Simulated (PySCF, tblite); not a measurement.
**C5H11BNSi radical: geometry, infrared bands and EPR parameters**

Aim: predict the infrared bands and EPR parameters of C5H11BNSi radical (`C=C/C=N/B(C)[SiH]C`).

Programs: tblite 0.8.0 and PySCF 2.14.0, with density-fitted response routines of our own. Each step states its level of theory. These are calculated values for one molecule in the gas phase, unless marked as measured. Atoms count from 0, in the outputs and in this text.

**1. The starting structure**

19 atoms, charge 0, multiplicity 2; geometry from: force field or distance geometry start.

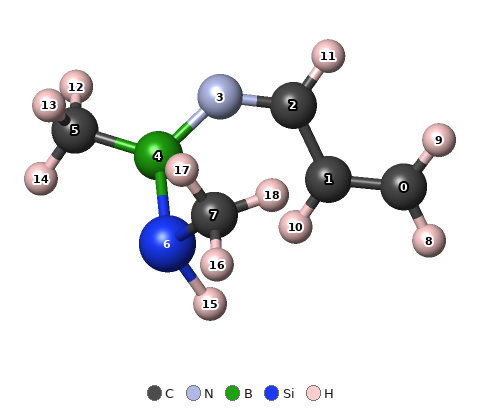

The starting geometry (carbon dark grey, nitrogen light blue, boron green, silicon blue, hydrogen pink), atoms numbered.

**2. Geometry optimisation with GFN2-xTB**

What the job is given:

```
{"job": {"kind": "relax", "xc": "GFN2-xTB", "basis": "xTB"}, "charge": 0, "multiplicity": 2}
C      2.540300    -1.910200    -0.215800
C      1.775500    -0.806200    -0.196400
C      1.345400    -0.231200     1.098100
N      0.473500     0.750900     1.178000
B     -0.380200     1.376500     0.088800
C     -0.989800     2.819300     0.351500
Si    -1.377100     0.252900    -1.167600
C     -2.016900    -1.253000    -0.267400
H      2.868600    -2.314400    -1.161400
H      2.815700    -2.415100     0.702400
H      1.529700    -0.334100    -1.124800
H      1.793400    -0.585400     2.009800
H     -0.257300     3.432800     0.930500
H     -1.914100     2.723500     0.943600
H     -1.211500     3.331700    -0.607400
H     -0.550700    -0.160000    -2.292700
H     -2.627300    -1.866000    -0.968300
H     -2.655800    -0.945000     0.583100
H     -1.171200    -1.857800     0.108500
```

The run is started by

```sh
OMP_NUM_THREADS=1 python probes_run.py task.json out
```

This one command runs all jobs of the session in turn.

The log of the run:

```text
step      E/eV     max force
  0    -600.19189    3.066
  1    -600.58657    2.634
  2    -600.71263    5.227
  3    -600.92461    1.166
  4    -600.99539    0.674
  5    -601.08917    0.781
  6    -601.12205    0.572
  7    -601.17169    0.577
  8    -601.20758    0.516
  9    -601.24364    0.530
 10    -601.28167    0.508
 11    -601.31217    0.371
 12    -601.33294    0.298
 13    -601.34685    0.311
 14    -601.36133    0.288
 15    -601.37806    0.336
 16    -601.39365    0.326
 17    -601.40728    0.336
 18    -601.42022    0.257
 19    -601.43241    0.266
 20    -601.44515    0.299
 21    -601.45960    0.369
 22    -601.47590    0.392
 23    -601.49385    0.273
 24    -601.51066    0.253
 25    -601.52378    0.258
 26    -601.53498    0.232
 27    -601.54458    0.237
 28    -601.55185    0.211
 29    -601.55761    0.152
 30    -601.56238    0.165
 31    -601.56698    0.171
 32    -601.57178    0.188
 33    -601.57627    0.161
 34    -601.57998    0.133
 35    -601.58321    0.187
 36    -601.58621    0.182
 37    -601.58968    0.207
 38    -601.59315    0.176
 39    -601.59665    0.181
 40    -601.60032    0.149
 41    -601.60368    0.162
 42    -601.60660    0.145
 43    -601.60928    0.136
 44    -601.61194    0.161
 45    -601.61514    0.171
 46    -601.61878    0.179
 47    -601.62218    0.144
 48    -601.62523    0.142
 49    -601.62862    0.144
 50    -601.63310    0.216
 51    -601.63898    0.228
 52    -601.64457    0.202
 53    -601.64962    0.206
 54    -601.65495    0.185
 55    -601.66262    0.225
 56    -601.66613    0.199
 57    -601.66862    0.125
 58    -601.67024    0.099
 59    -601.67142    0.075
 60    -601.67213    0.053
 61    -601.67269    0.060
 62    -601.67336    0.083
 63    -601.67398    0.075
 64    -601.67464    0.061
 65    -601.67516    0.062
 66    -601.67559    0.056
 67    -601.67602    0.054
 68    -601.67652    0.047
 69    -601.67697    0.038
 70    -601.67726    0.049
 71    -601.67751    0.053
 72    -601.67780    0.043
 73    -601.67816    0.045
 74    -601.67850    0.043
 75    -601.67883    0.044
 76    -601.67922    0.047
 77    -601.67973    0.057
 78    -601.68029    0.051
 79    -601.68071    0.044
 80    -601.68101    0.040
 81    -601.68132    0.038
 82    -601.68174    0.049
 83    -601.68218    0.048
 84    -601.68254    0.043
 85    -601.68279    0.036
 86    -601.68302    0.036
 87    -601.68329    0.038
 88    -601.68361    0.037
 89    -601.68397    0.057
 90    -601.68449    0.068
 91    -601.68534    0.065
 92    -601.68658    0.091
 93    -601.68789    0.092
 94    -601.68881    0.081
 95    -601.68940    0.101
 96    -601.69022    0.079
 97    -601.69112    0.057
 98    -601.69266    0.055
 99    -601.69334    0.137
100    -601.69424    0.050
101    -601.69478    0.047
102    -601.69582    0.080
103    -601.69631    0.059
104    -601.69687    0.062
105    -601.69725    0.048
106    -601.69756    0.055
107    -601.69790    0.042
108    -601.69825    0.047
109    -601.69868    0.045
110    -601.69908    0.044
111    -601.69969    0.072
112    -601.70002    0.111
113    -601.70082    0.079
114    -601.70145    0.095
115    -601.70208    0.089
116    -601.70259    0.058
117    -601.70295    0.040
118    -601.70347    0.063
119    -601.70384    0.070
120    -601.70438    0.065
121    -601.70497    0.047
122    -601.70554    0.079
123    -601.70642    0.122
124    -601.70557    0.237
125    -601.70816    0.067
126    -601.70906    0.071
127    -601.71031    0.162
128    -601.71126    0.053
129    -601.71216    0.037
130    -601.71276    0.145
131    -601.71358    0.035
132    -601.71396    0.035
133    -601.71432    0.121
134    -601.71503    0.036
135    -601.71543    0.033
136    -601.71664    0.061
137    -601.71701    0.039
138    -601.71744    0.039
139    -601.71786    0.044
140    -601.71809    0.034
141    -601.71828    0.032
142    -601.71835    0.046
143    -601.71852    0.024
144    -601.71860    0.018
145    -601.71873    0.018
146    -601.71880    0.019
147    -601.71894    0.029
148    -601.71913    0.028
149    -601.71942    0.039
150    -601.71984    0.056
151    -601.72052    0.073
152    -601.71857    0.283
153    -601.72193    0.083
154    -601.72261    0.079
155    -601.72406    0.098
156    -601.72456    0.046
157    -601.72508    0.041
158    -601.72556    0.030
159    -601.72579    0.035
160    -601.72592    0.034
161    -601.72603    0.030
162    -601.72612    0.022
163    -601.72619    0.017
164    -601.72623    0.020
165    -601.72627    0.015
166    -601.72631    0.012
167    -601.72635    0.011
168    -601.72639    0.011
169    -601.72642    0.010
170    -601.72645    0.010
171    -601.72648    0.010
```

Step by step: (not every step is listed)

```tsv
step	energy from step 0 (eV)	largest force (eV/Å)
0	0.0000	3.0660
1	-0.3947	2.6337
2	-0.5207	5.2270
3	-0.7327	1.1658
4	-0.8035	0.6738
5	-0.8973	0.7813
6	-0.9302	0.5715
7	-0.9798	0.5769
8	-1.0157	0.5159
23	-1.3020	0.2732
38	-1.4013	0.1756
53	-1.4577	0.2057
68	-1.4846	0.0473
83	-1.4903	0.0475
98	-1.5008	0.0550
113	-1.5089	0.0788
128	-1.5194	0.0528
143	-1.5266	0.0244
158	-1.5337	0.0301
166	-1.5344	0.0116
167	-1.5345	0.0114
168	-1.5345	0.0108
169	-1.5345	0.0102
170	-1.5346	0.0100
171	-1.5346	0.0095
```

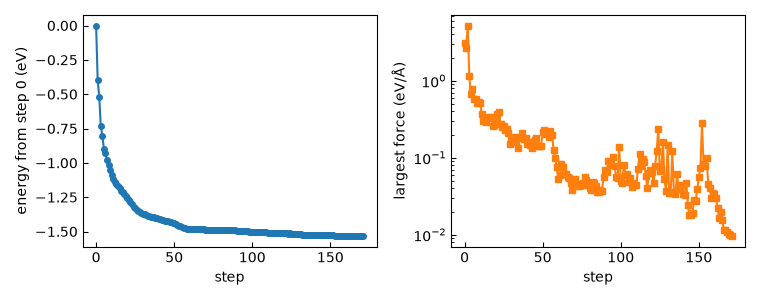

Energy and largest force along the relaxation.

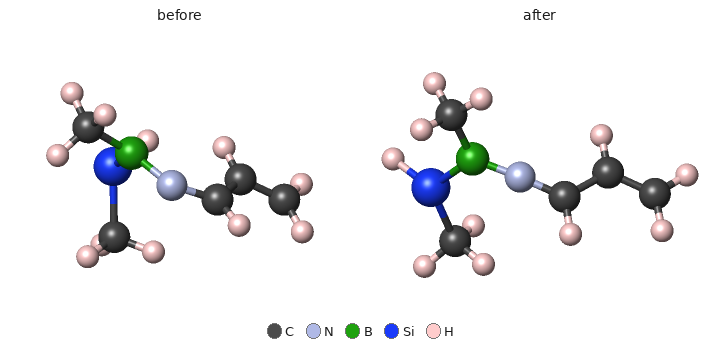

The geometry before (left) and after (right).

Close pairs (by a distance rule), those that changed most:

```tsv
bond	before (Å)	after (Å)	change (Å)
N3–B4	1.519	1.333	-0.186
C1–C2	1.480	1.431	-0.049
C2–N3	1.316	1.270	-0.046
Si6–C7	1.867	1.906	+0.039
C5–H12	1.117	1.087	-0.030
C7–H16	1.113	1.087	-0.027
Si6–H15	1.456	1.479	+0.023
B4–Si6	1.958	1.937	-0.021
```

The next job starts from the end point, and lists it.

**3. Vibrational analysis with GFN2-xTB**

What the job is given:

```
{"job": {"kind": "ir", "xc": "GFN2-xTB", "basis": "xTB"}, "charge": 0, "multiplicity": 2}
C      3.251938    -1.645797     0.326089
C      2.321944    -0.742702    -0.011952
C      1.215023    -0.397820     0.827513
N      0.325394     0.449769     0.508340
B     -0.676461     1.248468     0.141173
C     -0.581707     2.846405     0.185879
Si    -2.249480     0.337828    -0.529206
C     -2.387373    -1.563468    -0.541228
H      4.069395    -1.893721    -0.327429
H      3.218275    -2.157776     1.273593
H      2.370262    -0.235839    -0.967023
H      1.148318    -0.902031     1.793729
H      0.416382     3.196084     0.438023
H     -1.267586     3.258454     0.924332
H     -0.852704     3.285929    -0.772659
H     -3.101662     0.804086    -1.644054
H     -3.410791    -1.901107    -0.402121
H     -1.785937    -1.998751     0.252373
H     -2.033035    -1.978760    -1.482836
```

The log of the run:

```text
mode    cm-1     km/mol
  1      33.8      0.23
  2      40.1      0.21
  3      46.0      0.39
  4      74.7      1.15
  5      88.0      0.48
  6     104.8      0.95
  7     144.2      0.47
  8     201.5      2.46
  9     212.5      1.66
 10     289.6      6.95
 11     329.0     12.61
 12     358.2     14.04
 13     378.9      5.37
 14     446.5     14.57
 15     592.5     13.41
 16     600.4      7.16
 17     631.0     52.71
 18     748.5    103.96
 19     780.2     14.66
 20     807.1      7.86
 21     835.1     57.89
 22     842.4      5.16
 23     844.7     70.67
 24     870.9     47.67
 25     935.4      2.97
 26     990.9     24.36
 27    1005.1     46.47
 28    1152.9     32.22
 29    1235.5     51.50
 30    1257.8      0.95
 31    1357.8      2.55
 32    1365.4      2.67
 33    1387.9      3.55
 34    1424.0     74.23
 35    1485.3      0.27
 36    1486.4      0.93
 37    1506.0      1.00
 38    1506.8      3.33
 39    1592.8    362.44
 40    1793.5    239.10
 41    2139.4    361.80
 42    2913.0     67.63
 43    3003.7     19.20
 44    3006.7     45.85
 45    3017.3     26.83
 46    3031.0     11.22
 47    3034.2     19.73
 48    3038.2     29.17
 49    3060.3     33.89
 50    3101.2     20.69
 51    3134.7     47.39
```

Which atoms move in the most intense modes:

```tsv
cm⁻¹	km/mol	atoms
748	104.0	C7 43 %, Si6 36 %
835	57.9	H17 28 %, C7 12 %, H16 11 %
845	70.7	H14 20 %, H12 15 %, C5 12 %
1424	74.2	H8 27 %, H9 21 %, C2 17 %, H11 11 %
1593	362.4	C1 44 %, C0 38 %
1794	239.1	N3 61 %, C2 21 %, B4 15 %
2139	361.8	H15 97 %
2913	67.6	H11 93 %
```

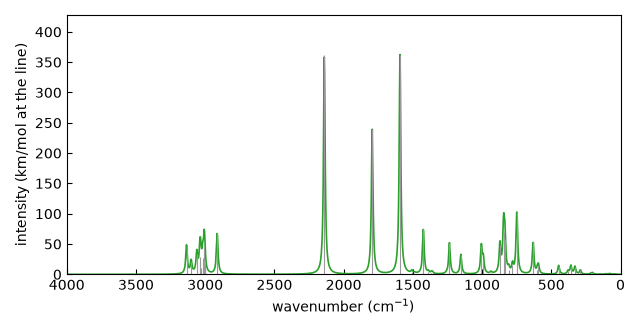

The infrared spectrum from these modes, unscaled. Lines are broadened to a width of 14 cm⁻¹ (Lorentzian).

**4. g tensor and hyperfine couplings: B3LYP/pcH-1**

The job, as its differences from that of step 3:

```diff
@@ -1,2 +1,2 @@
-{"job": {"kind": "ir", "xc": "GFN2-xTB", "basis": "xTB"}, "charge": 0, "multiplicity": 2}
+{"job": {"kind": "epr", "basis": "pcH-1"}, "charge": 0, "multiplicity": 2}
 C      3.251938    -1.645797     0.326089
```

With the program's defaults for keys left out, this is: UKS B3LYP, pcH-1 on B C H N Si, non-relativistic, mean-field spin-orbit, GIAO.

The log of the run:

```text
UKS, coarse grid
  cycle   1  E = -566.13947136  |g| = 4.63e-01
  cycle   2  E = -566.00427931  |g| = 7.00e-01
  cycle   3  E = -566.23917175  |g| = 1.90e-01
  cycle   4  E = -566.25495407  |g| = 4.27e-02
  cycle   5  E = -566.25588380  |g| = 1.65e-02
  cycle   6  E = -566.25603247  |g| = 6.50e-03
  cycle   7  E = -566.25606341  |g| = 1.97e-03
  cycle   8  E = -566.25606955  |g| = 1.03e-03
  cycle   9  E = -566.25607102  |g| = 5.41e-04
UKS, final grid
  cycle   1  E = -566.25609931  |g| = 7.36e-04
  cycle   2  E = -566.25609903  |g| = 1.19e-03
  cycle   3  E = -566.25609986  |g| = 1.68e-04
  cycle   4  E = -566.25609996  |g| = 1.79e-04
  cycle   5  E = -566.25610005  |g| = 6.65e-05
  cycle   6  E = -566.25610006  |g| = 2.95e-05
E = -566.25610006 Eh   <S^2> = 0.7539 (exact 0.7500)
g shifts (ppm)      1          2          3
  rmc          -129       -129       -129
  gc             -8         42         54
  oz_so         -48       2166       3321
  total        -185       2079       3246
hyperfine (MHz)  atom isotope    a_iso     a_fc   dipolar eigenvalues
    0   13C       1.67       1.67     -1.70     -1.42      3.13
    1   13C       4.36       4.37     -1.82      0.01      1.80
    2   13C      -1.48      -1.48     -2.99     -1.30      4.29
    3   14N       4.89       4.89     -5.09     -3.54      8.63
    4   11B      -4.28      -4.24     -3.97     -1.57      5.54
    5   13C       0.23       0.23     -0.80     -0.03      0.83
    6  29Si    -204.52    -205.44   -167.87     82.93     84.94
    7   13C      -2.43      -2.47     -1.90     -1.48      3.38
    8    1H      -1.18      -1.18     -0.88     -0.28      1.16
    9    1H      -1.29      -1.29     -0.44     -0.27      0.71
   10    1H       0.14       0.14     -1.23     -0.62      1.85
   11    1H      14.86      14.85     -1.68     -0.83      2.51
   12    1H      -1.85      -1.85     -1.11     -0.87      1.99
   13    1H       4.29       4.29     -2.18     -0.94      3.12
   14    1H       6.05       6.05     -1.53     -1.45      2.98
   15    1H     -20.42     -20.46    -10.54      2.51      8.02
   16    1H      21.90      21.90     -3.15     -2.40      5.55
   17    1H       1.63       1.62     -2.56     -2.02      4.58
   18    1H      57.68      57.68     -3.13     -0.53      3.66
```

Wall time 2.1 min (1 thread of Arm Neoverse V1, shared host); peak memory 1.1 GiB.

Principal g values 2.00213, 2.00440, 2.00557; g(iso) = 2.00403, against 2.00232 for a free electron.

Mean a(iso) over the nuclei that a row names, and the largest dipolar term of the row (other rows stand at the frozen geometry):

```tsv
nuclei	isotope	a(iso) (MHz)	a(iso) (G, at g = 2.0023)	largest dipolar term (MHz)
Si6	29Si	-204.5	-73.0	-167.9
H16, H17, H18	1H	27.1	9.7	5.6
H15	1H	-20.4	-7.3	-10.5
H11	1H	14.9	5.3	2.5
N3	14N	4.9	1.7	8.6
C1	13C	4.4	1.6	-1.8
B4	11B	-4.3	-1.5	5.5
H12, H13, H14	1H	2.8	1.0	3.1
C7	13C	-2.4	-0.9	3.4
C0	13C	1.7	0.6	3.1
C2	13C	-1.5	-0.5	4.3
H9	1H	-1.3	-0.5	0.7
H8	1H	-1.2	-0.4	1.2
C5	13C	0.2	0.1	0.8
```

Mulliken spin populations:

C0 0.02; C1 -0.01; C2 0.02; N3 0.06; B4 0.00; C5 0.00; Si6 0.95; C7 -0.04; H8 0.00; H9 0.00; H10 0.00; H11 0.01; H12 0.00; H13 0.00; H14 0.00; H15 -0.03; H16 0.00; H17 0.00; H18 0.02

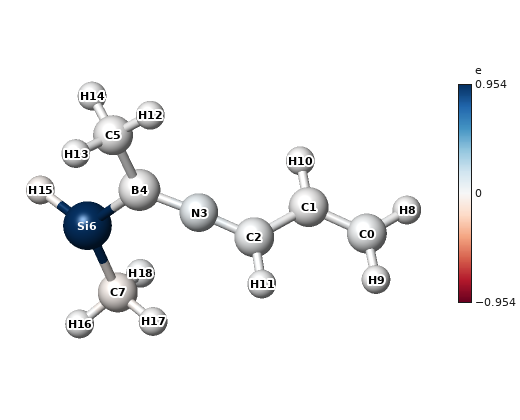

Mulliken spin populations, as colours on the atoms.

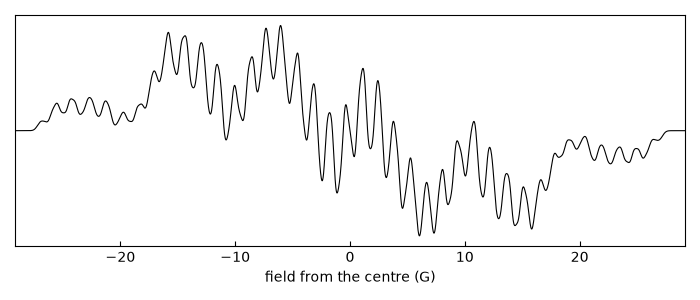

First-order isotropic spectrum (first derivative, main isotopes with spin only, couplings over 0.8 MHz, Gaussian width 0.3 G; couplings of the frozen geometry, rotation of groups not averaged beyond the rows shown).

Orbitals, density, ELF and potential are computed afterwards from the orbital file.

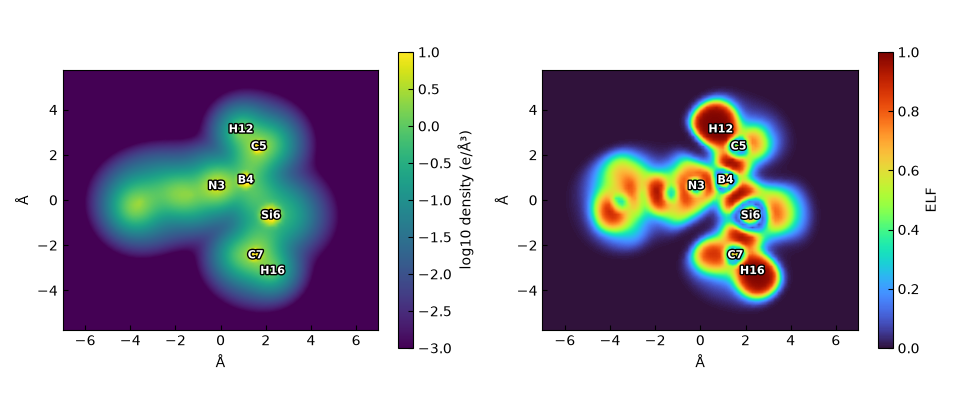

Density (left) and ELF (right) in a plane through or near 7 of the atoms.

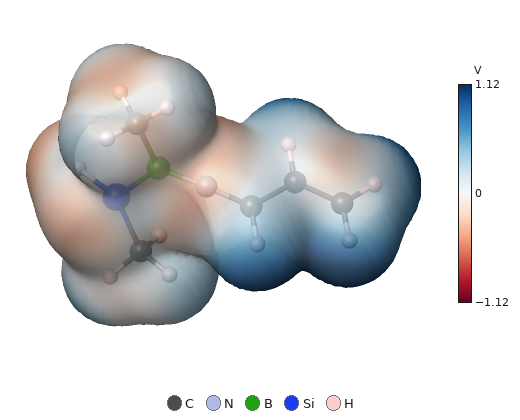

The potential that a unit positive charge feels on the 0.002 e/bohr³ surface, from -0.37 to 1.12 V.

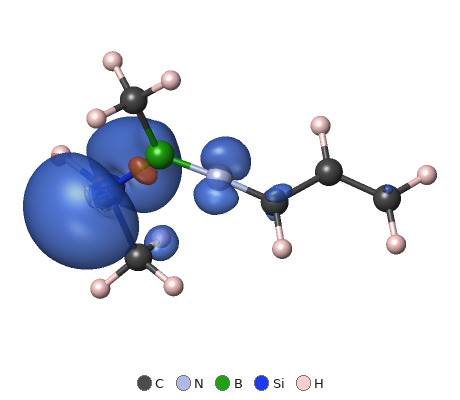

Spin density at ±0.02 e/Å³ (alpha excess blue, beta excess red).

**5. What came out**

| quantity | value |
| --- | --- |
| strongest single infrared mode (GFN2-xTB) | 1593 cm⁻¹, 362 km/mol |
| zero-point energy (GFN2-xTB) | 91.9 kcal/mol |
| g(iso) (B3LYP) | 2.00403 |
| ⟨S²⟩ | 0.754 (exact 0.75) |
| largest a(iso) (averaged by class) | 29Si on Si6, -204.5 MHz |
| potential on the surface of density 0.002 e/bohr³, 1st and 99th percentile | -0.37 V and 1.12 V |

What this shows: Relaxing lowered the energy by 1.535 eV in 171 steps; the close pair that moved most is N3–B4, from 1.519 to 1.333 Å. No mode is imaginary among the 51: a minimum at this level. The strongest single mode, at 1593 cm⁻¹, moves mainly C1 and C0. GFN2-xTB is a fitted tight-binding method: band positions and strengths are rough. Its intensities can rank the bands wrongly. Most of the unpaired spin sits on Si6 (0.95 e). The isotropic g lies 1.7 ppt above the free-electron value. These values are for one conformer; the search (at its own cheap level) found 2 more, at 0.06, 0.51 kcal/mol, and measured spectra average over such forms.
